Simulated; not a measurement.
## Molecular dynamics of CH8N2Si (part 1 of 2)

- system: CH8N2Si
- method: RKS BHLYP/6-31G

It belongs to a series of runs on one base structure; here: dynamics from the start.

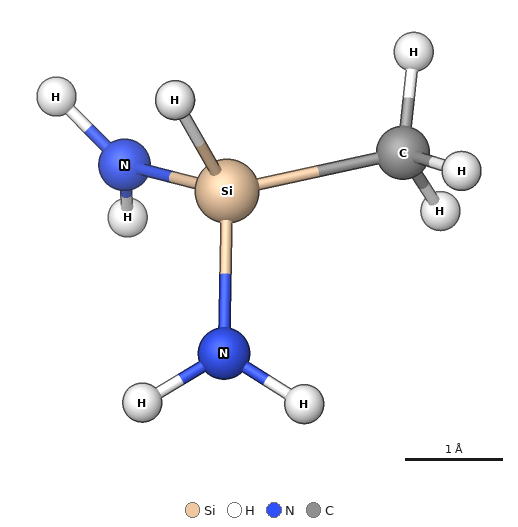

Figure 1. The starting structure (ball-and-stick view, seen at a tilt). Bond lengths as drawn: C–H 1.09 Å, C–Si 1.89 Å, H–N 1.00 Å, H–Si 1.50 Å and N–Si 1.75 Å.

Key numbers:

```json
{"quantity": "outcome", "value": "finished"}
{"quantity": "mean temperature over the second half", "value": "182 K"}
{"quantity": "trajectory", "value": "150 steps, 37.5 fs"}
{"quantity": "ensemble", "value": "nvt_langevin"}
{"quantity": "temperature in the input", "value": "300.0 K"}
{"quantity": "time step", "value": "0.25 fs"}
{"quantity": "potential energy (last step)", "value": "−12021.1371 eV"}
{"quantity": "mean-field energy (last step)", "value": "−12021.1371 eV"}
{"quantity": "largest force (length of the vector) (last step)", "value": "2.063 eV/Å"}
{"quantity": "hardware", "value": "1 thread of Arm Neoverse V2, 24 GiB of memory available, shared host"}
{"quantity": "wall time", "value": "6.7 min"}
{"quantity": "peak memory", "value": "0.12 GiB"}
```

Remarks:

So short a trajectory is not equilibrated. The logged temperature at the start can lie below the typed one, since it is counted over all degrees of freedom. The temperature stays far from the 300 K of the thermostat over the second half: the run isn't equilibrated.

Input file:
```yaml
crystal:
  periodic: [false, false, false]
  atoms:
    - { symbol: Si, position_ang: [-0.043375, -0.063091, -0.04174] }
    - { symbol: H, position_ang: [-0.248001, -0.217585, 1.433742] }
    - { symbol: "N", position_ang: [1.641013, 0.041649, -0.517276] }
    - { symbol: H, position_ang: [2.284758, -0.716469, -0.417703] }
    - { symbol: H, position_ang: [2.045339, 0.877222, -0.88766] }
    - { symbol: C, position_ang: [-0.835518, 1.556478, -0.62389] }
    - { symbol: H, position_ang: [-1.880279, 1.589639, -0.327873] }
    - { symbol: H, position_ang: [-0.331905, 2.416653, -0.188832] }
    - { symbol: H, position_ang: [-0.789175, 1.645625, -1.706541] }
    - { symbol: "N", position_ang: [-0.788232, -1.51099, -0.691391] }
    - { symbol: H, position_ang: [-1.278687, -2.164891, -0.116714] }
    - { symbol: H, position_ang: [-0.745938, -1.763841, -1.657923] }
basis:
  gaussian: { orbitals: "6-31G" }
hamiltonian:
  xc: { name: BHLYP }
md:
  timestep: 0.25
  n_steps: 150
  ensemble: nvt_langevin
  temperature: 300.0
  initial_velocities: maxwell_boltzmann
  seed: 760535
  friction: 0.01
  masses: [{ species: H, mass: 3.016 }]
```

Command:
```bash
dft run input.yaml --threads 1 --pin off --max-ram 2048MiB --backend cpu --events-out ev --progress --plain --runs-dir out
```

Output:
```
Engine: dft, aarch64-unknown-linux-gnu
Functional definition: BHLYP
  parameter a = 0.5
  exchange = (1 - a)*b88_x + a*exact_x
  correlation = lyp_c
840 factors; integrals over basis functions are off by at most 1.6e-4 eV
mean field evaluation 1: about -12013.2358 eV, gradient 6.3e1 eV
mean field evaluation 2: about -12013.6513 eV, gradient 6.0e1 eV
mean field evaluation 4: about -12021.4016 eV, gradient 1.5e0 eV
mean field evaluation 8: about -12021.4026 eV, gradient 2.1e-2 eV
mean field -12021.40255410 eV, -441.7783954640 hartree, gradient 5.5e-5 eV, S^2 0.000000; 0 other end points of the search recorded, 0 dependent functions left out
the calculation of the forces begins
reference -12021.40270960 eV, -441.7784011785 hartree; 21, 21 occupied and 35, 35 virtual orbitals, 840 factors
md step     0: t =     0.00 fs  T =   275.0 K  F+E_penalty+E_count = -12021.40255410 eV  E_kin = 0.426558 eV  (23 SCF iters)
these checks for a lower state are left out or cut short: starts, cluster_reference, orbital_swaps, neighbouring_geometries, increment
840 factors; integrals over basis functions are off by at most 1.6e-4 eV
mean field evaluation 16: about -12021.4014 eV, gradient 2.7e-1 eV
mean field -12021.40171664 eV, -441.7783646877 hartree, gradient 1.7e-5 eV, S^2 0.000000; 0 other end points of the search recorded, 0 dependent functions left out
the calculation of the forces begins
reference -12021.40187208 eV, -441.7783704000 hartree; 21, 21 occupied and 35, 35 virtual orbitals, 840 factors
md step     1: t =     0.25 fs  T =   266.0 K  F+E_penalty+E_count = -12021.40171664 eV  E_kin = 0.412535 eV  (21 SCF iters)
[... from here on the SCF iterations and repeated set-up lines of each step are left out, up to the last step ...]
md step     2: t =     0.50 fs  T =   253.0 K  F+E_penalty+E_count = -12021.39929485 eV  E_kin = 0.392409 eV  (21 SCF iters)
md step     3: t =     0.75 fs  T =   248.3 K  F+E_penalty+E_count = -12021.39541656 eV  E_kin = 0.385088 eV  (21 SCF iters)
md step     4: t =     1.00 fs  T =   242.5 K  F+E_penalty+E_count = -12021.39012845 eV  E_kin = 0.376175 eV  (21 SCF iters)
md step     5: t =     1.25 fs  T =   240.7 K  F+E_penalty+E_count = -12021.38352047 eV  E_kin = 0.373431 eV  (21 SCF iters)
md step     6: t =     1.50 fs  T =   237.4 K  F+E_penalty+E_count = -12021.37584908 eV  E_kin = 0.368256 eV  (21 SCF iters)
md step     7: t =     1.75 fs  T =   232.4 K  F+E_penalty+E_count = -12021.36736059 eV  E_kin = 0.360551 eV  (21 SCF iters)
md step     8: t =     2.00 fs  T =   213.2 K  F+E_penalty+E_count = -12021.35833105 eV  E_kin = 0.330672 eV  (21 SCF iters)
md step     9: t =     2.25 fs  T =   200.2 K  F+E_penalty+E_count = -12021.34899945 eV  E_kin = 0.310481 eV  (21 SCF iters)
md step    10: t =     2.50 fs  T =   204.0 K  F+E_penalty+E_count = -12021.33917202 eV  E_kin = 0.316382 eV  (21 SCF iters)
md step    11: t =     2.75 fs  T =   195.0 K  F+E_penalty+E_count = -12021.32896242 eV  E_kin = 0.302473 eV  (21 SCF iters)
md step    12: t =     3.00 fs  T =   182.7 K  F+E_penalty+E_count = -12021.31873085 eV  E_kin = 0.283418 eV  (20 SCF iters)
md step    13: t =     3.25 fs  T =   187.4 K  F+E_penalty+E_count = -12021.30843100 eV  E_kin = 0.290740 eV  (21 SCF iters)
md step    14: t =     3.50 fs  T =   183.7 K  F+E_penalty+E_count = -12021.29817988 eV  E_kin = 0.284966 eV  (21 SCF iters)
md step    15: t =     3.75 fs  T =   182.1 K  F+E_penalty+E_count = -12021.28847211 eV  E_kin = 0.282395 eV  (19 SCF iters)
md step    16: t =     4.00 fs  T =   173.2 K  F+E_penalty+E_count = -12021.27954773 eV  E_kin = 0.268578 eV  (19 SCF iters)
md step    17: t =     4.25 fs  T =   172.1 K  F+E_penalty+E_count = -12021.27132631 eV  E_kin = 0.266964 eV  (19 SCF iters)
md step    18: t =     4.50 fs  T =   168.4 K  F+E_penalty+E_count = -12021.26375290 eV  E_kin = 0.261164 eV  (19 SCF iters)
md step    19: t =     4.75 fs  T =   155.8 K  F+E_penalty+E_count = -12021.25700877 eV  E_kin = 0.241645 eV  (18 SCF iters)
md step    20: t =     5.00 fs  T =   152.7 K  F+E_penalty+E_count = -12021.25116607 eV  E_kin = 0.236866 eV  (19 SCF iters)
md step    21: t =     5.25 fs  T =   149.6 K  F+E_penalty+E_count = -12021.24546278 eV  E_kin = 0.232048 eV  (19 SCF iters)
md step    22: t =     5.50 fs  T =   146.9 K  F+E_penalty+E_count = -12021.24002224 eV  E_kin = 0.227875 eV  (24 SCF iters)
md step    23: t =     5.75 fs  T =   145.8 K  F+E_penalty+E_count = -12021.23558245 eV  E_kin = 0.226175 eV  (19 SCF iters)
md step    24: t =     6.00 fs  T =   143.2 K  F+E_penalty+E_count = -12021.23208047 eV  E_kin = 0.222114 eV  (19 SCF iters)
md step    25: t =     6.25 fs  T =   153.3 K  F+E_penalty+E_count = -12021.22893910 eV  E_kin = 0.237802 eV  (21 SCF iters)
md step    26: t =     6.50 fs  T =   146.7 K  F+E_penalty+E_count = -12021.22572223 eV  E_kin = 0.227568 eV  (21 SCF iters)
md step    27: t =     6.75 fs  T =   135.0 K  F+E_penalty+E_count = -12021.22280257 eV  E_kin = 0.209450 eV  (21 SCF iters)
md step    28: t =     7.00 fs  T =   131.6 K  F+E_penalty+E_count = -12021.22039450 eV  E_kin = 0.204145 eV  (19 SCF iters)
md step    29: t =     7.25 fs  T =   129.2 K  F+E_penalty+E_count = -12021.21833419 eV  E_kin = 0.200476 eV  (19 SCF iters)
md step    30: t =     7.50 fs  T =   129.3 K  F+E_penalty+E_count = -12021.21663169 eV  E_kin = 0.200577 eV  (19 SCF iters)
md step    31: t =     7.75 fs  T =   132.1 K  F+E_penalty+E_count = -12021.21550046 eV  E_kin = 0.204967 eV  (22 SCF iters)
md step    32: t =     8.00 fs  T =   130.2 K  F+E_penalty+E_count = -12021.21475491 eV  E_kin = 0.201962 eV  (22 SCF iters)
md step    33: t =     8.25 fs  T =   127.0 K  F+E_penalty+E_count = -12021.21407432 eV  E_kin = 0.196922 eV  (22 SCF iters)
md step    34: t =     8.50 fs  T =   122.8 K  F+E_penalty+E_count = -12021.21346516 eV  E_kin = 0.190452 eV  (21 SCF iters)
md step    35: t =     8.75 fs  T =   128.6 K  F+E_penalty+E_count = -12021.21285461 eV  E_kin = 0.199452 eV  (22 SCF iters)
md step    36: t =     9.00 fs  T =   127.5 K  F+E_penalty+E_count = -12021.21221440 eV  E_kin = 0.197714 eV  (22 SCF iters)
md step    37: t =     9.25 fs  T =   132.9 K  F+E_penalty+E_count = -12021.21163679 eV  E_kin = 0.206070 eV  (22 SCF iters)
md step    38: t =     9.50 fs  T =   130.5 K  F+E_penalty+E_count = -12021.21098413 eV  E_kin = 0.202350 eV  (22 SCF iters)
md step    39: t =     9.75 fs  T =   133.7 K  F+E_penalty+E_count = -12021.20994652 eV  E_kin = 0.207345 eV  (22 SCF iters)
md step    40: t =    10.00 fs  T =   129.2 K  F+E_penalty+E_count = -12021.20860285 eV  E_kin = 0.200348 eV  (22 SCF iters)
md step    41: t =    10.25 fs  T =   137.5 K  F+E_penalty+E_count = -12021.20744522 eV  E_kin = 0.213323 eV  (22 SCF iters)
md step    42: t =    10.50 fs  T =   144.0 K  F+E_penalty+E_count = -12021.20661260 eV  E_kin = 0.223359 eV  (22 SCF iters)
md step    43: t =    10.75 fs  T =   158.4 K  F+E_penalty+E_count = -12021.20597971 eV  E_kin = 0.245775 eV  (22 SCF iters)
md step    44: t =    11.00 fs  T =   162.5 K  F+E_penalty+E_count = -12021.20559105 eV  E_kin = 0.252082 eV  (22 SCF iters)
md step    45: t =    11.25 fs  T =   170.5 K  F+E_penalty+E_count = -12021.20562181 eV  E_kin = 0.264443 eV  (24 SCF iters)
md step    46: t =    11.50 fs  T =   170.7 K  F+E_penalty+E_count = -12021.20577194 eV  E_kin = 0.264813 eV  (21 SCF iters)
md step    47: t =    11.75 fs  T =   164.0 K  F+E_penalty+E_count = -12021.20559982 eV  E_kin = 0.254366 eV  (21 SCF iters)
md step    48: t =    12.00 fs  T =   164.0 K  F+E_penalty+E_count = -12021.20519952 eV  E_kin = 0.254382 eV  (21 SCF iters)
md step    49: t =    12.25 fs  T =   170.9 K  F+E_penalty+E_count = -12021.20475491 eV  E_kin = 0.265076 eV  (21 SCF iters)
md step    50: t =    12.50 fs  T =   174.5 K  F+E_penalty+E_count = -12021.20456994 eV  E_kin = 0.270627 eV  (21 SCF iters)
md step    51: t =    12.75 fs  T =   171.8 K  F+E_penalty+E_count = -12021.20489962 eV  E_kin = 0.266484 eV  (22 SCF iters)
md step    52: t =    13.00 fs  T =   173.3 K  F+E_penalty+E_count = -12021.20580285 eV  E_kin = 0.268769 eV  (22 SCF iters)
md step    53: t =    13.25 fs  T =   166.2 K  F+E_penalty+E_count = -12021.20698586 eV  E_kin = 0.257863 eV  (21 SCF iters)
md step    54: t =    13.50 fs  T =   167.0 K  F+E_penalty+E_count = -12021.20832004 eV  E_kin = 0.259070 eV  (21 SCF iters)
md step    55: t =    13.75 fs  T =   165.7 K  F+E_penalty+E_count = -12021.20985348 eV  E_kin = 0.256945 eV  (21 SCF iters)
md step    56: t =    14.00 fs  T =   164.8 K  F+E_penalty+E_count = -12021.21116557 eV  E_kin = 0.255611 eV  (22 SCF iters)
md step    57: t =    14.25 fs  T =   166.8 K  F+E_penalty+E_count = -12021.21232621 eV  E_kin = 0.258747 eV  (22 SCF iters)
md step    58: t =    14.50 fs  T =   176.7 K  F+E_penalty+E_count = -12021.21398909 eV  E_kin = 0.274039 eV  (22 SCF iters)
md step    59: t =    14.75 fs  T =   178.0 K  F+E_penalty+E_count = -12021.21611271 eV  E_kin = 0.276140 eV  (22 SCF iters)
md step    60: t =    15.00 fs  T =   179.7 K  F+E_penalty+E_count = -12021.21849761 eV  E_kin = 0.278763 eV  (22 SCF iters)
md step    61: t =    15.25 fs  T =   179.3 K  F+E_penalty+E_count = -12021.22100233 eV  E_kin = 0.278048 eV  (22 SCF iters)
md step    62: t =    15.50 fs  T =   185.6 K  F+E_penalty+E_count = -12021.22352149 eV  E_kin = 0.287932 eV  (22 SCF iters)
md step    63: t =    15.75 fs  T =   195.8 K  F+E_penalty+E_count = -12021.22600334 eV  E_kin = 0.303744 eV  (22 SCF iters)
md step    64: t =    16.00 fs  T =   201.4 K  F+E_penalty+E_count = -12021.22817533 eV  E_kin = 0.312385 eV  (22 SCF iters)
md step    65: t =    16.25 fs  T =   210.8 K  F+E_penalty+E_count = -12021.22989607 eV  E_kin = 0.326930 eV  (22 SCF iters)
md step    66: t =    16.50 fs  T =   208.0 K  F+E_penalty+E_count = -12021.23100930 eV  E_kin = 0.322704 eV  (22 SCF iters)
md step    67: t =    16.75 fs  T =   202.8 K  F+E_penalty+E_count = -12021.23155623 eV  E_kin = 0.314541 eV  (22 SCF iters)
md step    68: t =    17.00 fs  T =   199.0 K  F+E_penalty+E_count = -12021.23159568 eV  E_kin = 0.308669 eV  (24 SCF iters)
md step    69: t =    17.25 fs  T =   196.9 K  F+E_penalty+E_count = -12021.23146143 eV  E_kin = 0.305356 eV  (22 SCF iters)
md step    70: t =    17.50 fs  T =   193.4 K  F+E_penalty+E_count = -12021.23112199 eV  E_kin = 0.299929 eV  (22 SCF iters)
md step    71: t =    17.75 fs  T =   192.8 K  F+E_penalty+E_count = -12021.23042311 eV  E_kin = 0.299128 eV  (21 SCF iters)
md step    72: t =    18.00 fs  T =   190.4 K  F+E_penalty+E_count = -12021.22935207 eV  E_kin = 0.295321 eV  (21 SCF iters)
md step    73: t =    18.25 fs  T =   188.8 K  F+E_penalty+E_count = -12021.22794732 eV  E_kin = 0.292805 eV  (21 SCF iters)
md step    74: t =    18.50 fs  T =   182.2 K  F+E_penalty+E_count = -12021.22649081 eV  E_kin = 0.282609 eV  (21 SCF iters)
md step    75: t =    18.75 fs  T =   178.3 K  F+E_penalty+E_count = -12021.22470883 eV  E_kin = 0.276612 eV  (21 SCF iters)
md step    76: t =    19.00 fs  T =   179.4 K  F+E_penalty+E_count = -12021.22265865 eV  E_kin = 0.278339 eV  (21 SCF iters)
md step    77: t =    19.25 fs  T =   184.0 K  F+E_penalty+E_count = -12021.22014318 eV  E_kin = 0.285387 eV  (21 SCF iters)
md step    78: t =    19.50 fs  T =   190.9 K  F+E_penalty+E_count = -12021.21659281 eV  E_kin = 0.296114 eV  (21 SCF iters)
md step    79: t =    19.75 fs  T =   181.4 K  F+E_penalty+E_count = -12021.21253289 eV  E_kin = 0.281300 eV  (21 SCF iters)
md step    80: t =    20.00 fs  T =   179.1 K  F+E_penalty+E_count = -12021.20851737 eV  E_kin = 0.277873 eV  (22 SCF iters)
md step    81: t =    20.25 fs  T =   169.6 K  F+E_penalty+E_count = -12021.20431579 eV  E_kin = 0.263059 eV  (22 SCF iters)
md step    82: t =    20.50 fs  T =   166.8 K  F+E_penalty+E_count = -12021.20004937 eV  E_kin = 0.258764 eV  (22 SCF iters)
md step    83: t =    20.75 fs  T =   163.4 K  F+E_penalty+E_count = -12021.19566262 eV  E_kin = 0.253417 eV  (22 SCF iters)
md step    84: t =    21.00 fs  T =   160.7 K  F+E_penalty+E_count = -12021.19129537 eV  E_kin = 0.249319 eV  (22 SCF iters)
md step    85: t =    21.25 fs  T =   154.7 K  F+E_penalty+E_count = -12021.18751447 eV  E_kin = 0.239993 eV  (22 SCF iters)
md step    86: t =    21.50 fs  T =   161.9 K  F+E_penalty+E_count = -12021.18441780 eV  E_kin = 0.251077 eV  (22 SCF iters)
md step    87: t =    21.75 fs  T =   154.9 K  F+E_penalty+E_count = -12021.18202599 eV  E_kin = 0.240201 eV  (22 SCF iters)
md step    88: t =    22.00 fs  T =   147.0 K  F+E_penalty+E_count = -12021.18036997 eV  E_kin = 0.227962 eV  (22 SCF iters)
md step    89: t =    22.25 fs  T =   145.3 K  F+E_penalty+E_count = -12021.17913622 eV  E_kin = 0.225332 eV  (22 SCF iters)
md step    90: t =    22.50 fs  T =   142.8 K  F+E_penalty+E_count = -12021.17819595 eV  E_kin = 0.221564 eV  (22 SCF iters)
md step    91: t =    22.75 fs  T =   141.5 K  F+E_penalty+E_count = -12021.17723949 eV  E_kin = 0.219440 eV  (24 SCF iters)
md step    92: t =    23.00 fs  T =   143.2 K  F+E_penalty+E_count = -12021.17646563 eV  E_kin = 0.222178 eV  (22 SCF iters)
md step    93: t =    23.25 fs  T =   153.6 K  F+E_penalty+E_count = -12021.17619428 eV  E_kin = 0.238310 eV  (22 SCF iters)
md step    94: t =    23.50 fs  T =   156.3 K  F+E_penalty+E_count = -12021.17619001 eV  E_kin = 0.242498 eV  (22 SCF iters)
md step    95: t =    23.75 fs  T =   156.0 K  F+E_penalty+E_count = -12021.17595774 eV  E_kin = 0.241979 eV  (22 SCF iters)
md step    96: t =    24.00 fs  T =   153.6 K  F+E_penalty+E_count = -12021.17552639 eV  E_kin = 0.238314 eV  (22 SCF iters)
md step    97: t =    24.25 fs  T =   157.5 K  F+E_penalty+E_count = -12021.17549682 eV  E_kin = 0.244307 eV  (22 SCF iters)
md step    98: t =    24.50 fs  T =   153.3 K  F+E_penalty+E_count = -12021.17596738 eV  E_kin = 0.237860 eV  (22 SCF iters)
md step    99: t =    24.75 fs  T =   154.4 K  F+E_penalty+E_count = -12021.17679177 eV  E_kin = 0.239525 eV  (22 SCF iters)
md step   100: t =    25.00 fs  T =   154.7 K  F+E_penalty+E_count = -12021.17796315 eV  E_kin = 0.239928 eV  (22 SCF iters)
md step   101: t =    25.25 fs  T =   156.8 K  F+E_penalty+E_count = -12021.17952416 eV  E_kin = 0.243146 eV  (22 SCF iters)
md step   102: t =    25.50 fs  T =   151.2 K  F+E_penalty+E_count = -12021.18114471 eV  E_kin = 0.234482 eV  (22 SCF iters)
md step   103: t =    25.75 fs  T =   158.6 K  F+E_penalty+E_count = -12021.18264093 eV  E_kin = 0.245951 eV  (22 SCF iters)
md step   104: t =    26.00 fs  T =   162.7 K  F+E_penalty+E_count = -12021.18378763 eV  E_kin = 0.252419 eV  (22 SCF iters)
md step   105: t =    26.25 fs  T =   158.8 K  F+E_penalty+E_count = -12021.18458611 eV  E_kin = 0.246285 eV  (21 SCF iters)
md step   106: t =    26.50 fs  T =   156.4 K  F+E_penalty+E_count = -12021.18541444 eV  E_kin = 0.242641 eV  (21 SCF iters)
md step   107: t =    26.75 fs  T =   163.7 K  F+E_penalty+E_count = -12021.18651664 eV  E_kin = 0.253976 eV  (21 SCF iters)
md step   108: t =    27.00 fs  T =   162.0 K  F+E_penalty+E_count = -12021.18764718 eV  E_kin = 0.251263 eV  (22 SCF iters)
md step   109: t =    27.25 fs  T =   170.7 K  F+E_penalty+E_count = -12021.18845245 eV  E_kin = 0.264700 eV  (22 SCF iters)
md step   110: t =    27.50 fs  T =   179.1 K  F+E_penalty+E_count = -12021.18894011 eV  E_kin = 0.277745 eV  (22 SCF iters)
md step   111: t =    27.75 fs  T =   187.5 K  F+E_penalty+E_count = -12021.18877105 eV  E_kin = 0.290879 eV  (22 SCF iters)
md step   112: t =    28.00 fs  T =   190.6 K  F+E_penalty+E_count = -12021.18769534 eV  E_kin = 0.295716 eV  (22 SCF iters)
md step   113: t =    28.25 fs  T =   182.5 K  F+E_penalty+E_count = -12021.18599473 eV  E_kin = 0.283139 eV  (24 SCF iters)
md step   114: t =    28.50 fs  T =   181.6 K  F+E_penalty+E_count = -12021.18434868 eV  E_kin = 0.281742 eV  (22 SCF iters)
md step   115: t =    28.75 fs  T =   181.3 K  F+E_penalty+E_count = -12021.18278718 eV  E_kin = 0.281219 eV  (22 SCF iters)
md step   116: t =    29.00 fs  T =   181.8 K  F+E_penalty+E_count = -12021.18089906 eV  E_kin = 0.281971 eV  (22 SCF iters)
md step   117: t =    29.25 fs  T =   179.4 K  F+E_penalty+E_count = -12021.17837172 eV  E_kin = 0.278291 eV  (22 SCF iters)
```
